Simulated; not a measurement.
# Offsets and T(E) for NaMgF3/KMgF3, part 4 of 6

Is the second crystal in NaMgF3/KMgF3 a barrier for electrons, for holes, or both? The lead is NaMgF3 perovskite(001) and the layer set into it KMgF3 perovskite(001), on a common net of side 3.93 Å (+0.0 % and -3.0 % against typed lattice constants near PBE's). Layer spacings come from each crystal relaxed along the normal on that net, and the joins take the mean spacing. The first steps treat the bulk crystals alone. r2SCAN has lattice constants of its own, so the true strain differs.

r2SCAN DFT, plane waves, PAW files (the session's first sound run).

So far, slowest decay in the lead, at its filling level (Å⁻¹): step 6 (T(E) of the stack, stack NaMgF3 10 / KMgF3 2, barrier …) 0.555.

The structure was built from a prototype and need not be the compound's stable phase.

### Step 8. T(E) of the stack, stack NaMgF3 10 / KMgF3 6, barrier thickness 12 Å

Level of this step: r2SCAN DFT, plane waves, PAW files; ballistic transmission by layer matching, the first crystal as both leads.

System of this step: NaMgF3 (10) / KMgF3 (6). The cell holds 40 atoms: 24 F, 8 Mg, 5 Na and 3 K. Cell: a = 3.930 Å, b = 3.930 Å, c = 31.375 Å, α = 90.0°, β = 90.0°, γ = 90.0°. Regions: 0: NaMgF3, 25 atoms (15 F, 5 Mg and 5 Na); 1: KMgF3, 15 atoms (9 F, 3 Mg and 3 K). The structure's axis is c.

A thicker layer on the same net, with the same lead.

The input, input.yaml:

```yaml
crystal:
  lattice:
    - [3.93, 0.0, 0.0]
    - [0.0, 3.93, 0.0]
    - [0.0, 0.0, 31.375285635]
  atoms:
    - { symbol: F, position: [0.5, 0.0, 0.0] }
    - { symbol: F, position: [0.0, 0.5, 0.0] }
    - { symbol: Mg, position: [0.5, 0.5, 0.0] }
    - { symbol: F, position: [0.5, 0.5, 0.0616565284] }
    - { symbol: Na, position: [0.0, 0.0, 0.0616565284] }
    - { symbol: F, position: [0.5, 0.0, 0.1233130569] }
    - { symbol: F, position: [0.0, 0.5, 0.1233130569] }
    - { symbol: Mg, position: [0.5, 0.5, 0.1233130569] }
    - { symbol: F, position: [0.5, 0.5, 0.1849695853] }
    - { symbol: Na, position: [0.0, 0.0, 0.1849695853] }
    - { symbol: F, position: [0.5, 0.0, 0.2466261138] }
    - { symbol: F, position: [0.0, 0.5, 0.2466261138] }
    - { symbol: Mg, position: [0.5, 0.5, 0.2466261138] }
    - { symbol: F, position: [0.5, 0.5, 0.3082826422] }
    - { symbol: Na, position: [0.0, 0.0, 0.3082826422] }
    - { symbol: F, position: [0.5, 0.0, 0.3699391707] }
    - { symbol: F, position: [0.0, 0.5, 0.3699391707] }
    - { symbol: Mg, position: [0.5, 0.5, 0.3699391707] }
    - { symbol: F, position: [0.5, 0.5, 0.4315956991] }
    - { symbol: Na, position: [0.0, 0.0, 0.4315956991] }
    - { symbol: F, position: [0.5, 0.0, 0.4932522276] }
    - { symbol: F, position: [0.0, 0.5, 0.4932522276] }
    - { symbol: Mg, position: [0.5, 0.5, 0.4932522276] }
    - { symbol: F, position: [0.5, 0.5, 0.554908756] }
    - { symbol: Na, position: [0.0, 0.0, 0.554908756] }
    - { symbol: F, position: [0.5, 0.0, 0.6176899132] }
    - { symbol: F, position: [0.0, 0.5, 0.6176899132] }
    - { symbol: Mg, position: [0.5, 0.5, 0.6176899132] }
    - { symbol: F, position: [0.5, 0.5, 0.6815956991] }
    - { symbol: K, position: [0.0, 0.0, 0.6815956991] }
    - { symbol: F, position: [0.5, 0.0, 0.7455014851] }
    - { symbol: F, position: [0.0, 0.5, 0.7455014851] }
    - { symbol: Mg, position: [0.5, 0.5, 0.7455014851] }
    - { symbol: F, position: [0.5, 0.5, 0.809407271] }
    - { symbol: K, position: [0.0, 0.0, 0.809407271] }
    - { symbol: F, position: [0.5, 0.0, 0.8733130569] }
    - { symbol: F, position: [0.0, 0.5, 0.8733130569] }
    - { symbol: Mg, position: [0.5, 0.5, 0.8733130569] }
    - { symbol: F, position: [0.5, 0.5, 0.9372188428] }
    - { symbol: K, position: [0.0, 0.0, 0.9372188428] }
kpoints:
  mp_grid: { grid: [6, 6, 1] }
scf:
  occupations: { method: fixed }
  max_iter: 120
hamiltonian:
  xc: r2scan
output:
  eigenvalues: true
  transmission:
    leads: [[10, 15]]
    kpoints: [[0.0, 0.0], [0.5, 0.5]]
    e_range: [-1.5, 9.0]
    de: 0.13
  write_potential: true
  write_density: true
  volumetric_format: npy
```

On the command line:

```
$ dft run input.yaml --threads 4 --pin off --max-ram 20480MiB --backend cpu --events-out ev --progress --plain --runs-dir out
```

Numbers of over 12 decimals in the logs are rounded to 6 here.

The log of the run:

```text
[...]
Crystal: 40 atoms, lattice volume = 484.588 Å³
Basis set: ecut = 500 eV, 12251 PW (Γ), exchange–correlation on 120×120×960 points (64 copies of the dense FFT grid, shifted against one another)
Bands: 200, of which v1, the nominal top of the filled ones, is band 160 counted from 1 (159 counted from 0)
Symmetry: 8 space group operations
[...]
k-points: 10 of 36
[...]
k-point 9: bands = [... 156 lower, 1.6520, 1.6546, 1.6600, 1.6600, 13.2016, 13.2130, 13.2298, 13.2659, ... 36 higher]
--- Transmission ---
  basis      : 161 plane waves across, 52 finite elements along
  points     : 2, as listed
[...]
channels       : 0.000000e0 a spin
[...]
slowest decay  : 0.5548 /Å at (0.0000, 0.0000)
  junction   : crystal 0 to crystal 0, 9.40 to 36.91 Å
    transmission   : 0.000000e0 a spin
[...]
[key lines of the parts left out:]
SCF converged after 8 iterations
Free energy (F): -46986.436692 eV
Fermi energy:    1.660031 eV
```

Wall time 94 s (4 threads of Arm Neoverse V1, shared host); peak memory 3.4 GiB; 6 min of CPU time.

One spin. The transmission, mean over the listed wavevectors by energy, zero at the highest filled level on the SCF mesh:

| energy (eV) | transmission, mean over the listed wavevectors |
| --- | --- |
| -1.37 | 1.67 |
| -0.98 | 0.750 |
| -0.72 | 2.53 |
| 0.06 | 0 |
| 0.97 | 0 |
| 2.01 | 0 |
| 3.05 | 0 |
| 3.96 | 0 |
| 5.00 | 0 |
| 6.04 | 0 |
| 6.95 | 0 |
| 7.99 | 0.00434 |

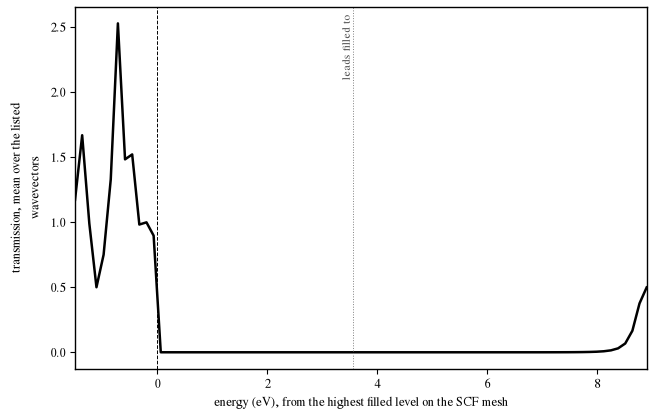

Transmission, mean over the listed wavevectors, plotted against energy.

At the listed wavevectors the lead's channels close after -0.07 eV and open again at +7.08 eV (grid energies). At +7.28 eV, 0.2 eV over the upper of these grid energies, the mean transmission is 2.2e-4, and at -0.27 eV it is 0.99. In the worse lead the potential repeats within 3.9 meV, which the program lets pass.

### Step 9. T(E) of the stack, stack NaMgF3 10 / KMgF3 8, barrier thickness 16.01 Å

System of this step: NaMgF3 (10) / KMgF3 (8). The cell holds 45 atoms: 27 F, 9 Mg, 5 Na and 4 K. Its edges and angles: a = 3.930 Å, b = 3.930 Å, c = 35.385 Å, α = 90.0°, β = 90.0°, γ = 90.0°. Regions: 0: NaMgF3, 25 atoms (15 F, 5 Mg and 5 Na); 1: KMgF3, 20 atoms (12 F, 4 Mg and 4 K). The structure's axis is c.

A thicker layer on the same net, with the same lead.

The input, input.yaml:

```yaml
crystal:
  lattice:
    - [3.93, 0.0, 0.0]
    - [0.0, 3.93, 0.0]
    - [0.0, 0.0, 35.385410209]
  atoms:
    - { symbol: F, position: [0.5, 0.0, 0.0] }
    - { symbol: F, position: [0.0, 0.5, 0.0] }
    - { symbol: Mg, position: [0.5, 0.5, 0.0] }
    - { symbol: F, position: [0.5, 0.5, 0.0546691752] }
    - { symbol: Na, position: [0.0, 0.0, 0.0546691752] }
    - { symbol: F, position: [0.5, 0.0, 0.1093383505] }
    - { symbol: F, position: [0.0, 0.5, 0.1093383505] }
    - { symbol: Mg, position: [0.5, 0.5, 0.1093383505] }
    - { symbol: F, position: [0.5, 0.5, 0.1640075257] }
    - { symbol: Na, position: [0.0, 0.0, 0.1640075257] }
    - { symbol: F, position: [0.5, 0.0, 0.2186767009] }
    - { symbol: F, position: [0.0, 0.5, 0.2186767009] }
    - { symbol: Mg, position: [0.5, 0.5, 0.2186767009] }
    - { symbol: F, position: [0.5, 0.5, 0.2733458761] }
    - { symbol: Na, position: [0.0, 0.0, 0.2733458761] }
    - { symbol: F, position: [0.5, 0.0, 0.3280150514] }
    - { symbol: F, position: [0.0, 0.5, 0.3280150514] }
    - { symbol: Mg, position: [0.5, 0.5, 0.3280150514] }
    - { symbol: F, position: [0.5, 0.5, 0.3826842266] }
    - { symbol: Na, position: [0.0, 0.0, 0.3826842266] }
    - { symbol: F, position: [0.5, 0.0, 0.4373534018] }
    - { symbol: F, position: [0.0, 0.5, 0.4373534018] }
    - { symbol: Mg, position: [0.5, 0.5, 0.4373534018] }
    - { symbol: F, position: [0.5, 0.5, 0.4920225771] }
    - { symbol: Na, position: [0.0, 0.0, 0.4920225771] }
    - { symbol: F, position: [0.5, 0.0, 0.5476889302] }
    - { symbol: F, position: [0.0, 0.5, 0.5476889302] }
    - { symbol: Mg, position: [0.5, 0.5, 0.5476889302] }
    - { symbol: F, position: [0.5, 0.5, 0.6043524611] }
    - { symbol: K, position: [0.0, 0.0, 0.6043524611] }
    - { symbol: F, position: [0.5, 0.0, 0.6610159921] }
    - { symbol: F, position: [0.0, 0.5, 0.6610159921] }
    - { symbol: Mg, position: [0.5, 0.5, 0.6610159921] }
    - { symbol: F, position: [0.5, 0.5, 0.7176795231] }
    - { symbol: K, position: [0.0, 0.0, 0.7176795231] }
    - { symbol: F, position: [0.5, 0.0, 0.774343054] }
    - { symbol: F, position: [0.0, 0.5, 0.774343054] }
    - { symbol: Mg, position: [0.5, 0.5, 0.774343054] }
    - { symbol: F, position: [0.5, 0.5, 0.831006585] }
    - { symbol: K, position: [0.0, 0.0, 0.831006585] }
    - { symbol: F, position: [0.5, 0.0, 0.8876701159] }
    - { symbol: F, position: [0.0, 0.5, 0.8876701159] }
    - { symbol: Mg, position: [0.5, 0.5, 0.8876701159] }
    - { symbol: F, position: [0.5, 0.5, 0.9443336469] }
    - { symbol: K, position: [0.0, 0.0, 0.9443336469] }
kpoints:
  mp_grid: { grid: [6, 6, 1] }
scf:
  occupations: { method: fixed }
  max_iter: 120
hamiltonian:
  xc: r2scan
output:
  eigenvalues: true
  dos: { projected: true, e_range: [-5, 7], de: 0.05 }
  transmission:
    leads: [[10, 15]]
    kpoints: [[0.0, 0.0], [0.5, 0.5]]
    e_range: [-1.5, 9.0]
    de: 0.13
  write_potential: true
  write_density: true
  volumetric_format: npy
checkpoint:
  write: b8.run
  compress: false
  write_wavefunctions: false
```

The log of the run:

```text
[...]
Crystal: 45 atoms, lattice volume = 546.524 Å³
Basis set: ecut = 500 eV, 13801 PW (Γ), exchange–correlation on 120×120×1080 points (64 copies of the dense FFT grid, shifted against one another)
Bands: 225, of which v1, the nominal top of the filled ones, is band 180 counted from 1 (179 counted from 0)
Symmetry: 8 space group operations
[...]
k-points: 10 of 36
[...]
k-point 9: bands = [... 176 lower, 1.7421, 1.7421, 1.7432, 1.7458, 13.2741, 13.2927, 13.3134, 13.3134, ... 41 higher]
--- Transmission ---
  basis      : 161 plane waves across, 57 finite elements along
  points     : 2, as listed
[...]
channels       : 0.000000e0 a spin
[...]
slowest decay  : 0.5550 /Å at (0.0000, 0.0000)
  junction   : crystal 0 to crystal 0, 9.40 to 40.92 Å
    transmission   : 0.000000e0 a spin
[...]
[key lines of the parts left out:]
SCF converged after 8 iterations
Free energy (F): -52893.764432 eV
Fermi energy:    1.745766 eV
```

Elapsed: 2 min, on 4 threads; peak memory 4.1 GiB; 7.8 min of CPU time.

At the listed wavevectors the lead's channels close after -0.07 eV and open again at +7.08 eV (grid energies). At +7.28 eV, 0.2 eV over the upper of these grid energies, the mean transmission is 1.1e-5, and at -0.27 eV it is 1.00. In the worse lead the potential repeats within 3.8 meV, which the program lets pass.

### Step 10. The series together

Times are for 4 threads of Arm Neoverse V1, shared host. The runs compared:

| no. | barrier thickness (Å) | potential step in the lower lead (meV) | time | memory (GiB) |
| --- | --- | --- | --- | --- |
| 1 | 3.97 | 4.2 | 53 s | 2.2 |
| 2 | 7.99 | 4 | 71 s | 2.7 |
| 3 | 12 | 3.9 | 94 s | 3.4 |
| 4 | 16.01 | 3.8 | 2 min | 4.1 |

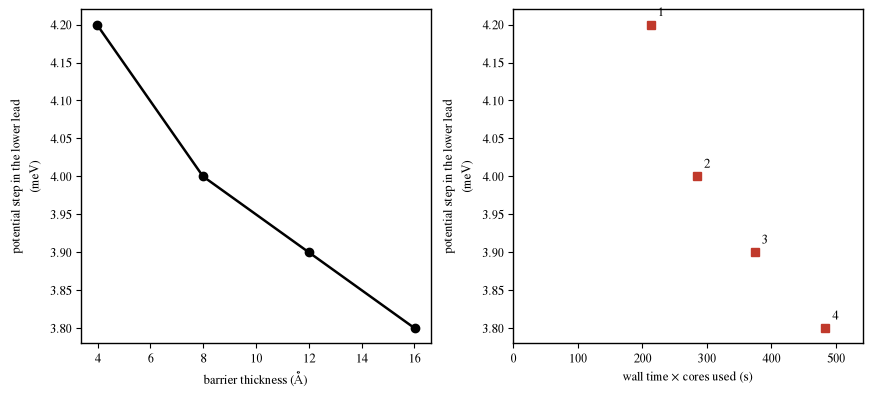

The series as plots; the last panel sets the first result against cost, with the runs numbered as in the table.

The runs together. The transmission, mean over the listed wavevectors by energy, zero at the highest filled level on the SCF mesh:

| energy (eV) | 3.97 | 7.99 | 12 | 16.01 |
| --- | --- | --- | --- | --- |
| -1.37 | 1.27 | 1.21 | 1.67 | 1.39 |
| -0.98 | 1.64 | 0.980 | 0.750 | 0.620 |
| -0.72 | 2.76 | 2.55 | 2.53 | 2.57 |
| -0.46 | 1.46 | 2.25 | 1.52 | 2.19 |
| 0.06 | 0 | 0 | 0 | 0 |
| 0.97 | 0 | 0 | 0 | 0 |
| 2.01 | 0 | 0 | 0 | 0 |
| 3.05 | 0 | 0 | 0 | 0 |
| 3.96 | 0 | 0 | 0 | 0 |
| 5.00 | 0 | 0 | 0 | 0 |
| 6.04 | 0 | 0 | 0 | 0 |
| 6.95 | 0 | 0 | 0 | 0 |
| 7.99 | 0.171 | 0.0279 | 0.00434 | 6.4e-4 |

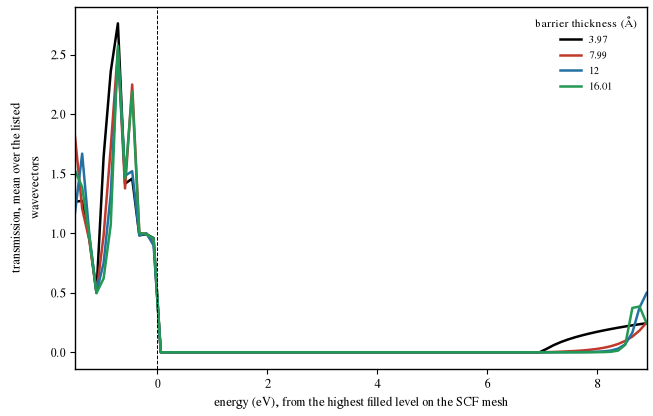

Transmission, mean over the listed wavevectors, plotted against energy.

### Step 11. Band offsets

This step: Band offsets by the line-up of averaged potentials, r2SCAN DFT, plane waves, PAW files.

The middles of both crystals in the thickest stack are taken as bulk-like. The averaged potential there ties each bulk run's band edges to one scale.

The input, align.yaml:

```yaml
offset:
  left: { bulk: { run: NaMgF3.run }, window: [5.493, 11.953], period: 3.869 }
  right:
    bulk: { run: KMgF3.run }
    window: [23.713, 29.048]
    period: 4.0101
  interface: { run: b8.run, axis: 3 }
```

On the command line:

```
$ dft align-bands align.yaml -- --threads 4 --pin off
```

The log of the run:

```text
valence offset -0.026 eV, conduction offset +1.431 eV (right less left)
  left: levels by r2scan on the potential of r2scan; from 5.49 to 11.95 Å its average varies by 0.0010 eV and climbs by +0.0010; the bulk's density to 0.00 %
  right: levels by r2scan on the potential of r2scan; from 23.71 to 29.05 Å its average varies by 0.0008 eV and climbs by +0.0008; the bulk's density to 0.00 %
  line-up -0.4927 eV
```

It took 0.1 s on 4 threads.

This step gave:

```yaml
valence_band_offset: -0.02630 eV
conduction_band_offset: 1.431 eV
line_up_of_the_mean_potentials: -0.4927 eV
climb_of_the_potential_across_the_left_window: 9.80e-4 eV
climb_of_the_potential_across_the_right_window: 8.03e-4 eV
```

The valence offset is -0.03 eV. Inside the windows the averaged potential varies by 0.001 eV at most, within the program's limit of 0.03 eV. By hand: the valence edge lies -1.046 eV from the mean potential in the first crystal and -0.580 eV in the second, and the means differ by -0.493 eV across the join, so the offset is (-0.580) − (-1.046) + (-0.493) = -0.026 eV.

### Step 12. The alignment as a diagram

This step: Band alignment, r2SCAN DFT, plane waves, PAW files.

No new run: the edges on one scale.

The band alignment (eV, zero at the valence edge of the left side):

|  | conduction bottom | valence top |
| --- | --- | --- |
| NaMgF3 (r2SCAN) | 6.98 | 0.00 |
| KMgF3 (r2SCAN) | 8.41 | -0.03 |

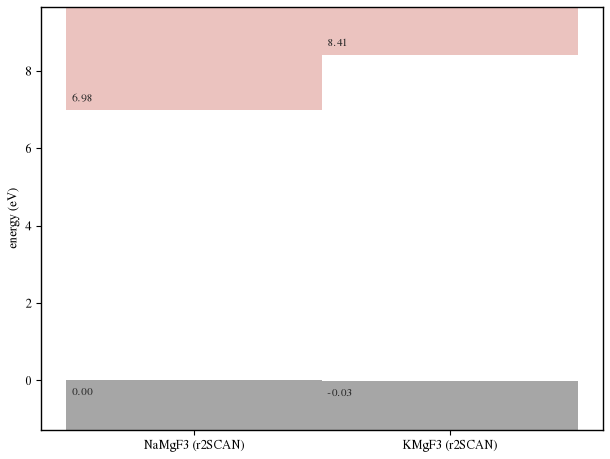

Band alignment. Shaded: valence and conduction bands.

(Continued in part 5 of 6.)

[Logs are printed without paths, hosts, clocks, repeated set-up lines and the standing remarks that a program may print on its own settings, such as how far it seeks lower states.]

[Hosts, paths, dates, database ids (printed as entryN), source tags and the programs' standing remarks are cut or masked in the printed files.]
